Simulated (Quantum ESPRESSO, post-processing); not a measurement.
# SrTiO3, cubic perovskite type, strained in the (001) plane: a series in biaxial strain in the plane, part 8 of 8

What law, if any, do the results for SrTiO3, cubic perovskite type, strained in the (001) plane follow against biaxial strain in the plane?

Quantum ESPRESSO 7.5; plane-wave DFT, PBE, GBRV ultrasoft pseudopotentials.

So far. Step 12 (Variable-cell relaxation, 4 %):  The last row is no step: it is a fresh SCF in the final cell with a new plane-wave basis, +2 meV from the row before.

## Step 13: Self-consistent run, 4 %

The input, m8.scf.in:

```
&control
  prefix = 'm8.scf'
  outdir = './out'
  pseudo_dir = './pseudo'
  calculation = 'scf'
  tprnfor = .true.
/
&system
  ibrav = 0
  nat = 5
  ntyp = 3
  ecutwfc = 40
  ecutrho = 200
  occupations = 'fixed'
  nbnd = 24
/
&electrons
  conv_thr = 1e-09
  mixing_beta = 0.6
  electron_maxstep = 120
/
ATOMIC_SPECIES
  Sr  87.6200  sr_pbe_v1.uspp.F.UPF
  O   15.9990  o_pbe_v1.2.uspp.F.UPF
  Ti  47.8670  ti_pbe_v1.4.uspp.F.UPF
CELL_PARAMETERS angstrom
  4.09429661700000 0.00000000000000 0.00000000000000
  0.00000000000000 4.09429661700000 0.00000000000000
  0.00000000000000 0.00000000000000 3.85164645500000
ATOMIC_POSITIONS crystal
  Sr  0.000000000000 0.000000000000 0.000000000000
  O   0.500000000000 0.500000000000 0.000000000000
  Ti  0.500000000000 0.500000000000 0.500000000000
  O   0.500000000000 0.000000000000 0.500000000000
  O   0.000000000000 0.500000000000 0.500000000000
K_POINTS automatic
  6 6 6 0 0 0
```

On the command line:

```console
$ OMP_NUM_THREADS=1 mpirun -n 4 pw.x -nk 4 -in m8.scf.in > m8.scf.out
```

Log:

```text
[banner, memory and clock lines left out]
Program PWSCF v.7.5 starts
[...]
Message from routine setup:
[...]
number of electrons       =        40.00
     number of Kohn-Sham states=           24
     kinetic-energy cutoff     =      40.0000  Ry
     charge density cutoff     =     200.0000  Ry
[...]
number of k points=    40
[...]
Dense  grid:    20797 G-vectors     FFT dimensions: (  36,  36,  36)
[...]
negative rho (up, down):  6.496E-02 0.000E+00
     Starting wfcs are   35 randomized atomic wfcs
[...]
negative rho (up, down):  6.376E-02 0.000E+00
[...]
estimated scf accuracy    <       0.98095264 Ry
[...]
negative rho (up, down):  6.357E-02 0.000E+00
[...]
estimated scf accuracy    <       8.22010670 Ry
[...]
negative rho (up, down):  6.472E-02 0.000E+00
[...]
estimated scf accuracy    <       0.23667671 Ry
[...]
negative rho (up, down):  6.554E-02 0.000E+00
[...]
estimated scf accuracy    <       0.08608177 Ry
[...]
negative rho (up, down):  6.574E-02 0.000E+00
[...]
estimated scf accuracy    <       0.00437722 Ry
[...]
negative rho (up, down):  6.575E-02 0.000E+00
[...]
estimated scf accuracy    <       0.00009796 Ry
[...]
negative rho (up, down):  6.573E-02 0.000E+00
[...]
estimated scf accuracy    <       0.00013837 Ry
[...]
negative rho (up, down):  6.573E-02 0.000E+00
[...]
estimated scf accuracy    <       0.00000378 Ry
[...]
negative rho (up, down):  6.574E-02 0.000E+00
[...]
estimated scf accuracy    <       0.00000189 Ry
[...]
negative rho (up, down):  6.573E-02 0.000E+00
[...]
estimated scf accuracy    <       0.00000002 Ry
[...]
negative rho (up, down):  6.573E-02 0.000E+00
[...]
estimated scf accuracy    <          8.0E-09 Ry
[...]
negative rho (up, down):  6.573E-02 0.000E+00
[...]
highest occupied, lowest unoccupied level (ev):     8.9769   10.6351
!    total energy              =    -287.00031677 Ry
     estimated scf accuracy    <          4.2E-11 Ry
[...]
one-electron contribution =     -85.41323617 Ry
     hartree contribution      =      63.34803977 Ry
     xc contribution           =     -58.25480291 Ry
     ewald contribution        =    -206.68031746 Ry
     convergence has been achieved in  12 iterations
     negative rho (up, down):  6.573E-02 0.000E+00
[...]
Total force =     0.000000     Total SCF correction =     0.000000
[...]
```

It took 9.6 s on 4 MPI ranks of Intel Xeon at 2.70GHz, shared host; peak memory 0.34 GiB; 37 s of CPU time.

This step gave:

| Item | Value |
| --- | --- |
| free energy | -3904.8382 eV |
| valence top, on the run's zero | 8.977 eV |
| conduction bottom, on the run's zero | 10.64 eV |
| gap by band count | 1.658 eV |

## Step 14: Complex bands with pwcond.x, 4 %

The input, m8.cbs.in:

```
&inputcond
  outdir = './out'
  prefixl = 'm8.scf'
  band_file = 'm8.cbs'
  ikind = 0
  ewind = 4.0
  epsproj = 1e-05
  nz1 = 7
  energy0 = 4.5
  denergy = -0.1
/
3
  0.00000000 0.00000000 1.00000000
  0.50000000 0.00000000 1.00000000
  0.50000000 0.50000000 1.00000000
56
```

On the command line:

```console
$ OMP_NUM_THREADS=1 mpirun -n 4 pwcond.x -in m8.cbs.in > m8.cbs.out
```

Log:

```text
[banner, memory and clock lines left out]
Program PWCOND v.7.5 starts
[citation notice left out]

[...]
./out/m8.scf.save/

[...]
negative rho (up, down):  6.573E-02 0.000E+00
     Reading collected, re-writing distributed wavefunctions

===== INPUT FILE containing the left lead =====

     GEOMETRY:

     lattice parameter (alat)  =       7.7371  a.u.
     the volume                =     435.7141 (a.u.)^3
     the cross section         =      59.8627 (a.u.)^2
     l of the unit cell        =       0.9407 (alat)
[...]
Right moving states:
   k1(2pi/a)   k2(2pi/a)   E-Ef (eV)
   0.1851630  -0.0000000  -0.9000000
   0.1851630  -0.0000000  -0.9000000
 Left moving states:
   k1(2pi/a)   k2(2pi/a)   E-Ef (eV)
  -0.1851629  -0.0000000  -0.9000000
  -0.1851629  -0.0000000  -0.9000000

---  E-Ef =   -1.0000000  k =    0.5000000   0.5000000
---  ie =         56  ik =          3
 Nchannels of the left tip =            2
 Right moving states:
   k1(2pi/a)   k2(2pi/a)   E-Ef (eV)
   0.1658962  -0.0000000  -1.0000000
   0.1658962  -0.0000000  -1.0000000
 Left moving states:
   k1(2pi/a)   k2(2pi/a)   E-Ef (eV)
  -0.1658961  -0.0000000  -1.0000000
  -0.1658961  -0.0000000  -1.0000000

[...]
```

Elapsed: 3 min, on 4 MPI ranks; peak memory 0.32 GiB.

K across = (0, 0) in the cell's reciprocal vectors; values within 0.0025 1/Å of each other count once, columns are sorted by size at each energy, a dash where no further value was kept. The Im kz of the slowest decaying states by energy, zero at the highest filled level of the SCF mesh:

```
energy (eV)  decay 1 (Å⁻¹)  decay 2 (Å⁻¹)  decay 3 (Å⁻¹)
     -1.000          0.135          0.423          0.511
     -0.500          0.296          0.354          0.463
      0.000          0.161          0.233          0.398
      0.500          0.224          0.254          0.451
      1.000          0.229          0.256           0.48
      1.500          0.149          0.271           0.46
      2.000          0.273          0.422          0.493
      2.500          0.262          0.473          0.489
      3.000          0.235          0.443          0.472
      3.500           0.18          0.403          0.445
      4.000          0.194          0.348          0.401
      4.500          0.267          0.325          0.354
```

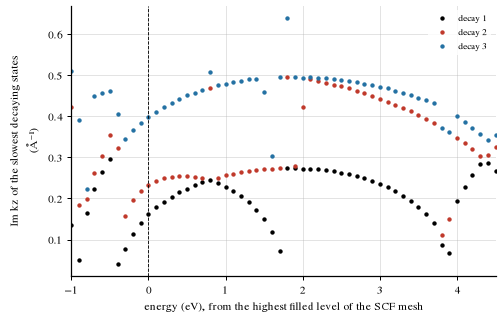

Im kz of the slowest decaying states, plotted against energy.

## Step 15: The series side by side

The series in one table, energies over the lowest:

```
biaxial strain in the plane  energy (eV)  gap on the mesh (eV)  peak of the slowest decay at Γ (1/Å)  energy of that peak over the valence top (eV)  peak of the slowest decay at (1/2, 0) (1/Å)  peak of the slowest decay at (1/2, 1/2) (1/Å)
                       -4 %       0.2515                 1.797                                  0.25                                              1                                        0.296                                          0.347
                       -3 %       0.1375                 1.811                                  0.25                                              1                                        0.294                                          0.344
                       -2 %       0.0599                 1.823                                  0.25                                              1                                        0.291                                          0.342
                       -1 %       0.0151                 1.832                                 0.248                                              1                                        0.288                                           0.34
                        0 %       0.0000                  1.84                                 0.246                                              1                                        0.285                                          0.338
                        1 %       0.0115                 1.786                                 0.247                                            0.9                                        0.283                                          0.336
                        2 %       0.0473                 1.738                                 0.244                                            0.9                                         0.28                                          0.334
                        3 %       0.1055                 1.696                                 0.245                                            0.8                                        0.275                                          0.332
                        4 %       0.1836                 1.658                                 0.244                                            0.8                                        0.272                                           0.33
```

## Step 16: A check by hand

Within ±2 % E = 134.2 eV × ε². With E = V M ε² for equal strain along both axes, M = 134.2/61.02 Å³ × 160.2 = 353 GPa.

## Step 17: Results

```
gap on the mesh, at -4 % and at 4 %                          : 1.80, 1.66 eV
peak of the slowest decay at Γ, at -4 % and at 4 %           : 0.25, 0.24 1/Å
energy of that peak over the valence top, at -4 % and at 4 % : 1.00, 0.80 eV
peak of the slowest decay at (1/2, 0), at -4 % and at 4 %    : 0.30, 0.27 1/Å
biaxial modulus, with c free                                 : 353 GPa
```

The series holds 9 members (PBE, GBRV ultrasoft). From -4 % to 4 % the gap on the mesh goes from 1.80 to 1.66 eV by way of 1.84 at 0 %. Strain of either sign splits the degenerate band edges, which is one way to get a peak at zero. From -4 % to 4 % the peak of the slowest decay at Γ goes from 0.25 to 0.24 1/Å, not quite steadily. From -4 % to 4 % the energy of that peak over the valence top falls from 1.00 to 0.80 eV. From -4 % to 4 % the peak of the slowest decay at (1/2, 0) falls from 0.30 to 0.27 1/Å. Atoms keep their symmetric sites, so polar or tilted distortions are left out; semilocal gaps and decay constants are too small; no spin-orbit coupling; three points across.

[Logs are printed without paths, hosts, clocks, repeated set-up lines and the standing remarks that a program may print on its own settings, such as how far it seeks lower states.]

[Hosts, paths, dates, database ids (printed as entryN), source tags and the programs' standing remarks are cut or masked in the printed files.]

[Maps of the electrostatic potential energy from the unnamed code leave out the sawtooth potential of an applied field or a dipole correction, so their vacuum need not be flat; planar profiles and work functions include it.]
